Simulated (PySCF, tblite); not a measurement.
# C5H11GeOP: geometry, infrared bands and NMR shifts

What infrared bands and NMR shifts should C5H11GeOP (`CC(=O)/C=[CH]/[Ge@H]([CH3])[PH2]`) show?

Computed with tblite 0.8.0 and PySCF 2.14.0, with density-fitted response routines of our own, on a single molecule in the gas phase. Atoms are numbered from 0 throughout.

## Step 1: The starting structure

19 atoms, charge 0, multiplicity 1; geometry from: force field or distance geometry start.

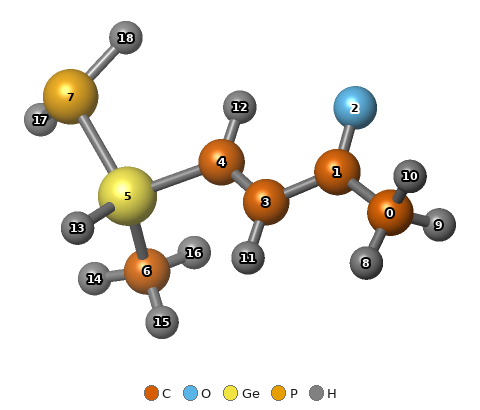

As it starts; carbon orange, oxygen blue, germanium yellow, phosphorus amber, hydrogen grey, atoms numbered.

## Step 2: Optimising the geometry with GFN2-xTB

Job settings and geometry (Å):

```
{"job": {"kind": "relax", "xc": "GFN2-xTB", "basis": "xTB"}, "charge": 0, "multiplicity": 1}
C      3.647200    -0.445400    -0.354400
C      2.377700     0.339800    -0.212400
O      2.410100     1.573200    -0.465200
C      1.123600    -0.240600     0.226700
C      0.044200     0.525400     0.349700
Ge    -1.653100    -0.125600     0.900900
C     -2.388400    -1.146500    -0.601200
P     -2.997200     1.704400     1.228400
H      3.597500    -1.462400     0.077000
H      3.852600    -0.445800    -1.443100
H      4.487800     0.071600     0.128900
H      1.058900    -1.315000     0.476300
H      0.121700     1.585100     0.109600
H     -1.598300    -0.991400     2.174000
H     -3.465800    -1.262700    -0.401300
H     -1.865200    -2.115900    -0.575400
H     -2.160400    -0.608600    -1.534700
H     -4.284200     1.494900     0.574100
H     -2.318500     2.874600     0.674500
```

On the command line:

```bash
$ OMP_NUM_THREADS=1 python probes_run.py task.json out
```

This one command runs all jobs of the session in turn.

The log of the run:

```text
step      E/eV     max force
  0    -672.98156    3.385
  1    -673.19298    3.092
  2    -673.41381    1.529
  3    -673.77046    0.985
  4    -673.88000    1.085
  5    -673.92440    0.482
  6    -673.94095    0.327
  7    -673.94864    0.259
  8    -673.95565    0.269
  9    -673.96567    0.262
 10    -673.97265    0.220
 11    -673.97727    0.199
 12    -673.98022    0.158
 13    -673.98327    0.177
 14    -673.98611    0.142
 15    -673.98808    0.103
 16    -673.98938    0.098
 17    -673.99063    0.112
 18    -673.99229    0.125
 19    -673.99438    0.173
 20    -673.99647    0.149
 21    -673.99820    0.133
 22    -673.99964    0.118
 23    -674.00084    0.089
 24    -674.00178    0.095
 25    -674.00250    0.058
 26    -674.00306    0.080
 27    -674.00355    0.074
 28    -674.00402    0.061
 29    -674.00445    0.056
 30    -674.00484    0.041
 31    -674.00522    0.046
 32    -674.00564    0.045
 33    -674.00613    0.061
 34    -674.00666    0.057
 35    -674.00713    0.056
 36    -674.00749    0.040
 37    -674.00779    0.046
 38    -674.00816    0.064
 39    -674.00866    0.068
 40    -674.00930    0.074
 41    -674.00998    0.066
 42    -674.01064    0.054
 43    -674.01129    0.072
 44    -674.01197    0.071
 45    -674.01270    0.058
 46    -674.01347    0.068
 47    -674.01436    0.068
 48    -674.01545    0.091
 49    -674.01667    0.093
 50    -674.01781    0.068
 51    -674.01871    0.072
 52    -674.01944    0.059
 53    -674.02021    0.079
 54    -674.02103    0.090
 55    -674.02100    0.107
 56    -674.02217    0.061
 57    -674.02257    0.054
 58    -674.02383    0.087
 59    -674.02444    0.102
 60    -674.02558    0.077
 61    -674.02618    0.059
 62    -674.02674    0.048
 63    -674.02732    0.075
 64    -674.02805    0.087
 65    -674.02868    0.059
 66    -674.02915    0.069
 67    -674.02959    0.067
 68    -674.03021    0.102
 69    -674.03140    0.120
 70    -674.03301    0.095
 71    -674.03423    0.083
 72    -674.03529    0.078
 73    -674.03620    0.103
 74    -674.03682    0.114
 75    -674.03817    0.076
 76    -674.03948    0.061
 77    -674.04055    0.075
 78    -674.04124    0.084
 79    -674.04209    0.071
 80    -674.04317    0.075
 81    -674.04443    0.079
 82    -674.04625    0.107
 83    -674.04769    0.191
 84    -674.04984    0.154
 85    -674.05163    0.109
 86    -674.05316    0.119
 87    -674.05447    0.087
 88    -674.05611    0.111
 89    -674.05749    0.066
 90    -674.05819    0.070
 91    -674.05875    0.055
 92    -674.05936    0.061
 93    -674.06014    0.065
 94    -674.06069    0.053
 95    -674.06112    0.039
 96    -674.06137    0.033
 97    -674.06157    0.032
 98    -674.06176    0.039
 99    -674.06197    0.039
100    -674.06223    0.024
101    -674.06243    0.021
102    -674.06255    0.025
103    -674.06265    0.028
104    -674.06276    0.034
105    -674.06295    0.035
106    -674.06324    0.040
107    -674.06363    0.052
108    -674.06410    0.067
109    -674.06464    0.049
110    -674.06540    0.051
111    -674.06585    0.124
112    -674.06709    0.110
113    -674.06790    0.076
114    -674.06852    0.047
115    -674.06886    0.055
116    -674.06925    0.070
117    -674.06978    0.074
118    -674.07048    0.056
119    -674.07132    0.105
120    -674.07179    0.058
121    -674.07220    0.035
122    -674.07258    0.040
123    -674.07280    0.032
124    -674.07304    0.032
125    -674.07322    0.031
126    -674.07336    0.032
127    -674.07356    0.043
128    -674.07381    0.063
129    -674.07405    0.051
130    -674.07430    0.043
131    -674.07451    0.036
132    -674.07479    0.040
133    -674.07506    0.043
134    -674.07540    0.052
135    -674.07586    0.058
136    -674.07640    0.060
137    -674.07689    0.070
138    -674.07732    0.063
139    -674.07777    0.067
140    -674.07833    0.055
141    -674.07898    0.058
142    -674.07982    0.092
143    -674.08080    0.102
144    -674.08175    0.117
145    -674.08254    0.126
146    -674.08335    0.076
147    -674.08373    0.035
148    -674.08393    0.031
149    -674.08409    0.033
150    -674.08427    0.034
151    -674.08445    0.034
152    -674.08469    0.037
153    -674.08495    0.040
154    -674.08522    0.040
155    -674.08546    0.041
156    -674.08570    0.029
157    -674.08593    0.035
158    -674.08615    0.038
159    -674.08635    0.038
160    -674.08654    0.030
161    -674.08674    0.034
162    -674.08695    0.032
163    -674.08718    0.035
164    -674.08744    0.034
165    -674.08774    0.044
166    -674.08806    0.057
167    -674.08840    0.071
168    -674.08878    0.053
169    -674.08920    0.052
170    -674.08960    0.047
171    -674.08993    0.047
172    -674.09028    0.037
173    -674.09064    0.037
174    -674.09101    0.034
175    -674.09135    0.036
176    -674.09167    0.039
177    -674.09196    0.042
178    -674.09230    0.044
179    -674.09261    0.039
180    -674.09292    0.036
181    -674.09317    0.073
182    -674.09344    0.065
183    -674.09369    0.067
184    -674.09393    0.061
185    -674.09409    0.033
186    -674.09425    0.035
187    -674.09437    0.034
188    -674.09449    0.030
189    -674.09462    0.029
190    -674.09476    0.040
191    -674.09483    0.063
192    -674.09505    0.039
193    -674.09523    0.066
194    -674.09554    0.078
195    -674.09578    0.052
196    -674.09607    0.054
197    -674.09649    0.056
198    -674.09696    0.052
199    -674.09747    0.067
200    -674.09783    0.063
201    -674.09729    0.123
202    -674.09829    0.072
203    -674.09825    0.052
204    -674.09864    0.029
205    -674.09874    0.030
206    -674.09887    0.029
207    -674.09908    0.030
208    -674.09916    0.023
209    -674.09930    0.026
210    -674.09949    0.035
211    -674.09962    0.039
212    -674.09983    0.033
213    -674.09999    0.030
214    -674.10011    0.018
215    -674.10020    0.019
216    -674.10029    0.024
217    -674.10038    0.025
218    -674.10051    0.042
219    -674.10067    0.037
220    -674.10088    0.029
221    -674.10098    0.021
222    -674.10110    0.025
223    -674.10122    0.028
224    -674.10139    0.030
225    -674.10159    0.044
226    -674.10177    0.045
227    -674.10191    0.031
228    -674.10202    0.019
229    -674.10212    0.028
230    -674.10218    0.038
231    -674.10224    0.034
232    -674.10227    0.028
233    -674.10231    0.018
234    -674.10236    0.021
235    -674.10242    0.017
236    -674.10249    0.016
237    -674.10256    0.020
238    -674.10265    0.023
239    -674.10277    0.043
240    -674.10291    0.034
241    -674.10314    0.040
242    -674.10349    0.047
243    -674.10367    0.037
244    -674.10388    0.023
245    -674.10400    0.029
246    -674.10404    0.034
247    -674.10415    0.055
248    -674.10421    0.020
249    -674.10429    0.012
250    -674.10433    0.013
251    -674.10437    0.012
252    -674.10441    0.015
253    -674.10444    0.012
254    -674.10446    0.009
```

Step by step: (not every step is listed)

```tsv
step	energy from step 0 (eV)	largest force (eV/Å)
0	0.0000	3.3854
1	-0.2114	3.0919
2	-0.4323	1.5292
3	-0.7889	0.9847
4	-0.8984	1.0848
5	-0.9428	0.4822
6	-0.9594	0.3270
7	-0.9671	0.2592
8	-0.9741	0.2686
32	-1.0241	0.0452
56	-1.0406	0.0612
80	-1.0616	0.0746
104	-1.0812	0.0340
128	-1.0923	0.0635
152	-1.1031	0.0368
176	-1.1101	0.0388
200	-1.1163	0.0629
224	-1.1198	0.0299
248	-1.1227	0.0200
249	-1.1227	0.0123
250	-1.1228	0.0133
251	-1.1228	0.0122
252	-1.1229	0.0154
253	-1.1229	0.0121
254	-1.1229	0.0087
```

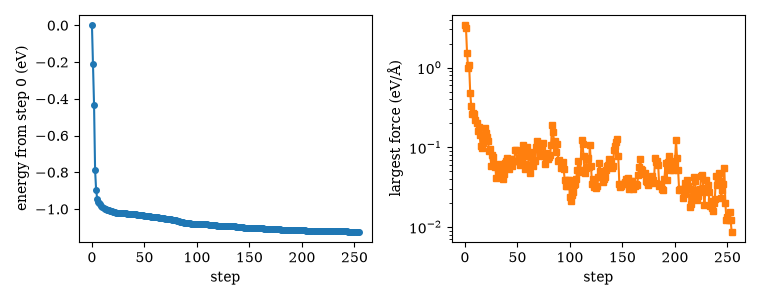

Energy and largest force along the relaxation.

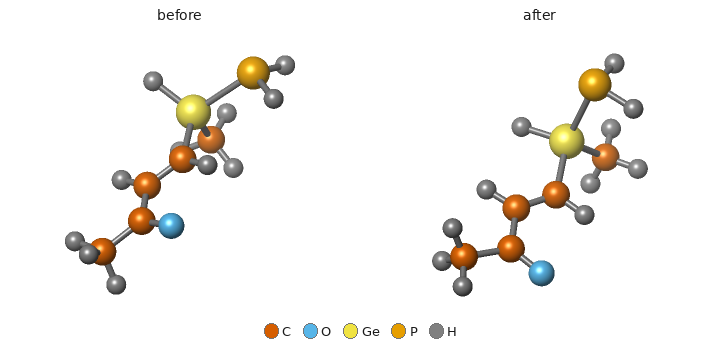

Before and after, at one scale.

Distances of close pairs at the start and the end, largest changes first:

```tsv
bond	before (Å)	after (Å)	change (Å)
P7–H18	1.462	1.388	-0.074
P7–H17	1.459	1.388	-0.071
C4–Ge5	1.900	1.958	+0.059
C1–O2	1.259	1.210	-0.049
Ge5–C6	1.959	1.990	+0.031
C1–C3	1.450	1.479	+0.029
Ge5–P7	2.294	2.320	+0.026
C3–H11	1.105	1.082	-0.023
```

The final coordinates are the input of the step that follows.

## Step 3: Infrared spectrum with GFN2-xTB

Job settings and geometry (Å):

```
{"job": {"kind": "ir", "xc": "GFN2-xTB", "basis": "xTB"}, "charge": 0, "multiplicity": 1}
C      3.780820    -0.254819     0.235961
C      2.539535     0.286513    -0.429062
O      2.576211     1.031415    -1.382131
C      1.272946    -0.168536     0.184507
C      0.089783     0.280989    -0.229650
Ge    -1.637929    -0.242283     0.528971
C     -2.874802    -0.717531    -0.956022
P     -2.436053     1.429836     1.925619
H      3.777939     0.019926     1.289010
H      3.784165    -1.341377     0.168996
H      4.670811     0.142303    -0.244509
H      1.347512    -0.882126     0.994062
H      0.096556     1.000386    -1.041126
H     -1.370974    -1.485543     1.365848
H     -3.830656    -1.061816    -0.570990
H     -2.442549    -1.506574    -1.562639
H     -3.052501     0.146325    -1.592038
H     -3.750644     1.008351     1.777936
H     -2.549976     2.323809     0.869683
```

The log of the run:

```text
mode    cm-1     km/mol
  1      19.3      5.14
  2      47.4      2.11
  3      65.9     13.53
  4      81.3      2.58
  5      87.4      0.09
  6     108.4      0.40
  7     122.4      2.97
  8     131.6      0.43
  9     158.9      7.42
 10     194.1      3.28
 11     217.9      5.50
 12     353.3      9.22
 13     378.2      5.68
 14     522.9      4.40
 15     541.2     31.72
 16     560.5     12.51
 17     568.1    107.56
 18     615.9    117.84
 19     693.2      9.56
 20     705.5     18.92
 21     728.6     10.89
 22     746.0     74.94
 23     777.3    138.23
 24     809.3    124.40
 25     898.3      9.11
 26     982.2     29.27
 27     989.8     24.08
 28    1011.4     19.09
 29    1124.5      8.06
 30    1150.3     52.30
 31    1187.3    217.54
 32    1290.9     52.77
 33    1313.0      2.69
 34    1364.7     36.92
 35    1453.6     11.23
 36    1455.7      0.42
 37    1457.2      0.72
 38    1459.2      9.01
 39    1615.1    127.73
 40    1735.0    249.46
 41    1852.8    406.32
 42    2260.4     94.60
 43    2324.8    136.79
 44    3010.0     15.19
 45    3016.0     17.79
 46    3019.9     22.70
 47    3020.4     10.27
 48    3027.1      4.41
 49    3035.4     13.14
 50    3051.9     26.79
 51    3058.6     21.53
```

Which atoms move in the most intense modes:

```tsv
cm⁻¹	km/mol	atoms
616	117.8	H13 59 %
777	138.2	H15 37 %, H14 34 %, C6 16 %
809	124.4	H16 36 %, H13 20 %, C6 16 %, H14 14 %
1187	217.5	C1 37 %, H12 35 %
1615	127.7	C3 50 %, C4 43 %
1735	249.5	C1 60 %, O2 35 %
1853	406.3	H13 98 %
2325	136.8	H18 50 %, H17 47 %
```

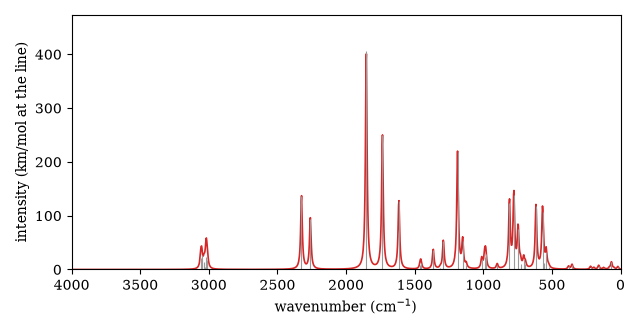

The infrared spectrum from these modes, unscaled. Lines are broadened to a width of 14 cm⁻¹ (Lorentzian).

## Step 4: NMR shieldings: PBE0/pcSseg-1

Same as in step 3 but for these lines:

```diff
@@ -1,2 +1,2 @@
-{"job": {"kind": "ir", "xc": "GFN2-xTB", "basis": "xTB"}, "charge": 0, "multiplicity": 1}
+{"job": {"kind": "nmr", "xc": "PBE0", "basis": "pcSseg-1"}, "charge": 0, "multiplicity": 1}
 C      3.780820    -0.254819     0.235961
```

Method: GIAO PBE0/pcSseg-1 NMR shielding, non-relativistic, gas phase.

The log of the run:

```text
coarse grid: 72104 points
cycle   1  E = -2689.5579144912  dE =  1.200e-01  |g| = 1.181e+00  |ddm| = 3.985e+00
cycle   2  E = -2689.1325915695  dE =  4.253e-01  |g| = 1.858e+00  |ddm| = 3.121e+00
cycle   3  E = -2689.7091453978  dE = -5.766e-01  |g| = 4.311e-01  |ddm| = 2.667e+00
cycle   4  E = -2689.7428824871  dE = -3.374e-02  |g| = 8.419e-02  |ddm| = 4.059e-01
cycle   5  E = -2689.7438200380  dE = -9.376e-04  |g| = 1.856e-02  |ddm| = 7.674e-02
cycle   6  E = -2689.7438906463  dE = -7.061e-05  |g| = 7.494e-03  |ddm| = 2.582e-02
cycle   7  E = -2689.7439024055  dE = -1.176e-05  |g| = 3.192e-03  |ddm| = 7.898e-03
cycle   8  E = -2689.7439049341  dE = -2.529e-06  |g| = 6.544e-04  |ddm| = 3.336e-03
final grid: 151304 points
cycle   9  E = -2689.7439146364  dE =  1.815e-07  |g| = 1.317e-03  |ddm| = 3.154e-03
cycle  10  E = -2689.7439135145  dE =  1.122e-06  |g| = 2.767e-03  |ddm| = 3.568e-03
cycle  11  E = -2689.7439149787  dE = -1.464e-06  |g| = 1.204e-04  |ddm| = 2.480e-03
cycle  12  E = -2689.7439149822  dE = -3.484e-09  |g| = 1.315e-05  |ddm| = 9.820e-05
cycle  13  E = -2689.7439149822  dE = -2.046e-11  |g| = 6.545e-06  |ddm| = 1.743e-05
converged SCF energy = -2689.7439149822

GIAO shielding tensors (ppm)
atom      isotropic    diamagn.    paramagn.     s11        s22        s33       span
  0 C      153.138     252.501     -99.364    134.129    136.167    189.117     54.988
  1 C      -10.022     247.119    -257.141   -100.985    -31.696    102.616    203.601
  2 O     -306.265     403.314    -709.580   -893.597   -397.675    372.476   1266.073
  3 C       39.931     261.394    -221.463    -74.927     62.111    132.610    207.537
  4 C       30.717     262.540    -231.823    -82.171     -2.213    176.535    258.706
  5 Ge    1402.654    2758.682   -1356.028   1352.671   1392.480   1462.812    110.141
  6 C      182.991     252.019     -69.028    173.803    180.590    194.579     20.777
  7 P      610.056     966.873    -356.816    557.439    610.634    662.096    104.656
  8 H       29.409      29.268       0.140     26.280     29.394     32.551      6.271
  9 H       29.407      29.206       0.200     26.326     29.089     32.805      6.479
 10 H       29.644      26.512       3.131     26.193     28.030     34.708      8.515
 11 H       24.844      37.083     -12.239     19.254     22.966     32.311     13.057
 12 H       23.935      35.772     -11.838     20.093     22.494     29.217      9.125
 13 H       27.035      31.538      -4.503     21.169     21.888     38.047     16.878
 14 H       31.225      29.262       1.963     26.280     28.281     39.115     12.835
 15 H       31.075      31.871      -0.796     25.612     28.092     39.521     13.909
 16 H       31.017      31.353      -0.336     26.405     28.454     38.190     11.784
 17 H       30.594      29.539       1.055     24.751     27.946     39.084     14.333
 18 H       30.508      29.956       0.552     25.079     28.119     38.325     13.246
```

It took 1.8 min on 1 thread of Arm Neoverse N1, shared host; peak memory 1.1 GiB.

The references, computed at this level on geometries of the same kind, shield at (ppm): 1H TMS 31.72, 13C TMS 186.9, 17O H2O 336.1, 31P H3PO4 318.4, 73Ge GeMe4 1331. Their shielding less the atom's gives the shift. The references are single molecules in the gas phase, so shifts against H2O, NH3, PH3, H3PO4 or CFCl3 are not on the usual liquid scales and can be off by tens of ppm. Atoms listed in one row are averaged.

```tsv
atoms	environment	σ (ppm)	δ (ppm)
C1	ketone carbonyl carbon	-10.0	196.9
C4	β carbon of a C=C–C=O unit	30.7	156.2
C3	α carbon of a C=C–C=O unit	39.9	147.0
C0	methyl carbon α to a carbonyl	153.1	33.8
C6	methyl carbon bonded to Ge	183.0	3.9
H12	hydrogen on a β carbon of a C=C–C=O unit	23.93	7.78
H11	hydrogen on an α carbon of a C=C–C=O unit	24.84	6.87
H13	hydrogen on a germanium bonded to 2 C, P	27.03	4.68
H8, H9, H10	hydrogen on a methyl carbon α to a carbonyl	29.49	2.23
H17, H18	hydrogen on a phosphorus bonded to Ge	30.55	1.17
H14, H15, H16	hydrogen on a methyl carbon bonded to Ge	31.11	0.61
O2	ketone oxygen	-306.3	642.3
Ge5	germanium bonded to 2 C, P, H	1403	-72
P7	phosphorus bonded to Ge, 2 H	610.1	-291.7
```

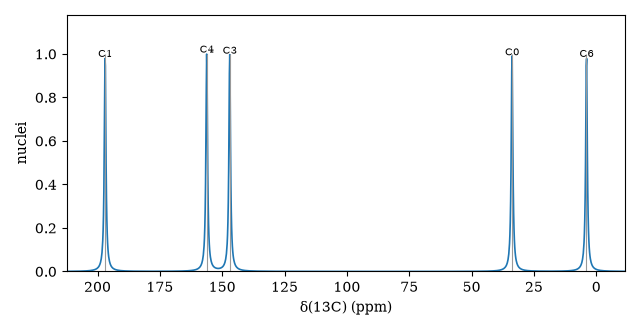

13C lines at the computed shifts, without couplings. Lines are broadened to a width of 0.77 ppm (Lorentzian).

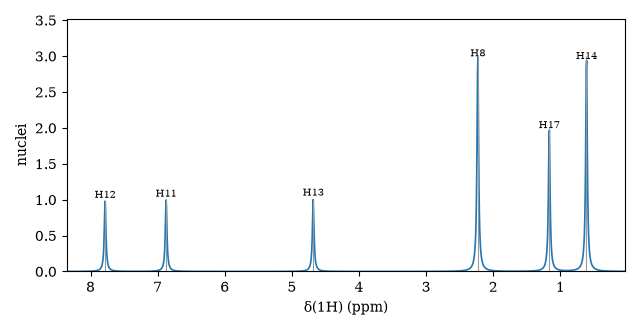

1H lines at the computed shifts, without couplings. Lines are broadened to a width of 0.03 ppm (Lorentzian).

Charges from the same density, by scheme (e):

```tsv
atoms	Mulliken	IAO	Hirshfeld	ESP fit
C0	-0.26	-0.48	-0.12	-0.65
C1	0.21	0.38	0.16	0.85
O2	-0.36	-0.42	-0.24	-0.55
C3	-0.20	-0.20	-0.06	-0.51
C4	-0.34	-0.33	-0.11	-0.09
Ge5	0.35	0.63	0.33	0.55
C6	-0.52	-0.67	-0.20	-0.80
P7	-0.05	-0.08	-0.02	-0.37
```

ESP fit charges:

C0 -0.65; C1 0.85; O2 -0.55; C3 -0.51; C4 -0.09; Ge5 0.55; C6 -0.80; P7 -0.37; H8 0.18; H9 0.17; H10 0.17; H11 0.18; H12 0.14; H13 -0.10; H14 0.20; H15 0.22; H16 0.19; H17 0.13; H18 0.11

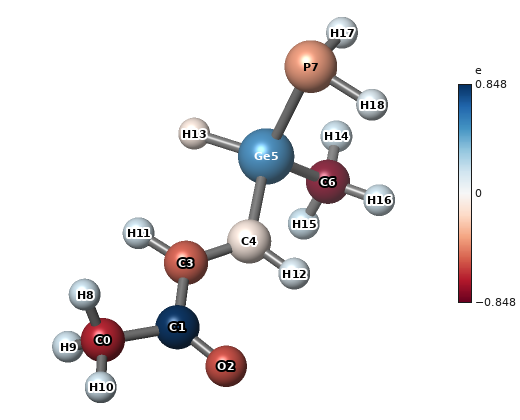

ESP fit charges, as colours on the atoms.

Mayer bond orders: C0–C1 1.02, C1–O2 2.02, C1–C3 0.95, C3–C4 1.80, C4–Ge5 0.87, Ge5–C6 0.99, Ge5–P7 1.04.

Orbitals, density, ELF and potential are computed afterwards from the orbital file.

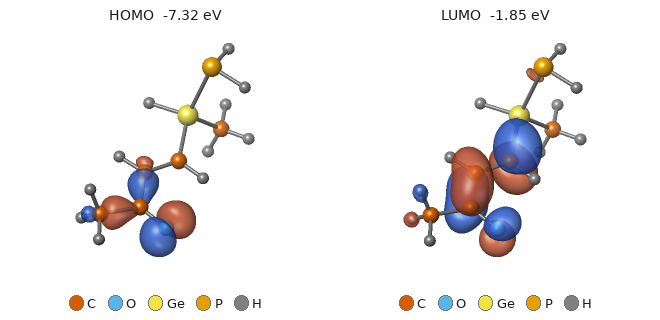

Frontier orbitals at PBE0/pcSseg-1; each surface holds 70 % of the orbital's density, blue and red mark the sign.

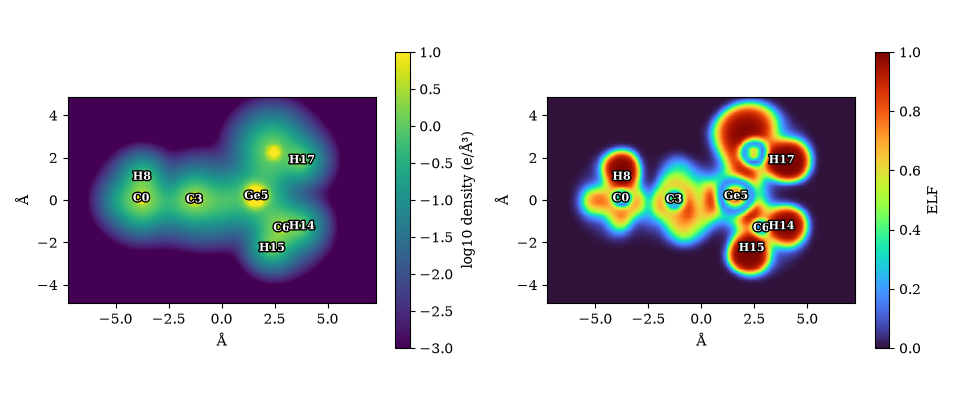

Density (left) and ELF (right) in a plane through or near 8 of the atoms.

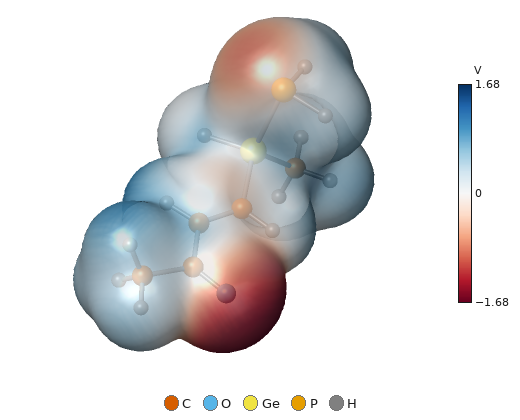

The potential that a unit positive charge feels on the 0.002 e/bohr³ surface, from -1.68 V near O2 to 1.01 V near H11.

## Step 5: Summary of results

```
                                                              quantity                                   value
                             strongest single infrared mode (GFN2-xTB)                   1853 cm⁻¹, 406 km/mol
                                          zero-point energy (GFN2-xTB)                           86.3 kcal/mol
                                13C shifts against TMS (PBE0/pcSseg-1)      196.9, 156.2, 147.0, 33.8, 3.9 ppm
1H shifts against TMS (PBE0/pcSseg-1, means over atoms taken as alike)  7.78, 6.87, 4.68, 2.23, 1.17, 0.61 ppm
                                17O shifts against H2O (PBE0/pcSseg-1)                               642.3 ppm
                             73Ge shifts against GeMe4 (PBE0/pcSseg-1)                                 -72 ppm
                              31P shifts against H3PO4 (PBE0/pcSseg-1)                              -291.7 ppm
                                 surface potential, least and greatest                      -1.68 V and 1.01 V
```

**Reading.** Relaxing lowered the energy by 1.123 eV in 254 steps; the close pair that moved most is P7–H18, from 1.462 to 1.388 Å. All 51 modes are real, so the xTB geometry is a minimum. The strongest single mode, at 1853 cm⁻¹, moves mainly H13. Unscaled tight-binding wavenumbers are off by several per cent, some by more. Its intensities can rank the bands wrongly. The most deshielded carbon is C1 (ketone carbonyl carbon), at 196.9 ppm: low-lying n→π* states of the double bond to the heteroatom give a large paramagnetic term (-257 ppm). The most deshielded hydrogen is H12 (hydrogen on a β carbon of a C=C–C=O unit), at 7.78 ppm: olefinic region. At PBE0/pcSseg-1: Shielding is most anisotropic at O2 (span 1266 ppm, paramagnetic term -710 ppm). At PBE0/pcSseg-1, counted by nearest atom on the grid, the HOMO lies on O2 61 %; C0, C3 about 9 % each, the LUMO on C4 27 %; C1 20 %. Spin-orbit coupling is left out, which matters for shieldings and couplings at and beside the heavy atoms.
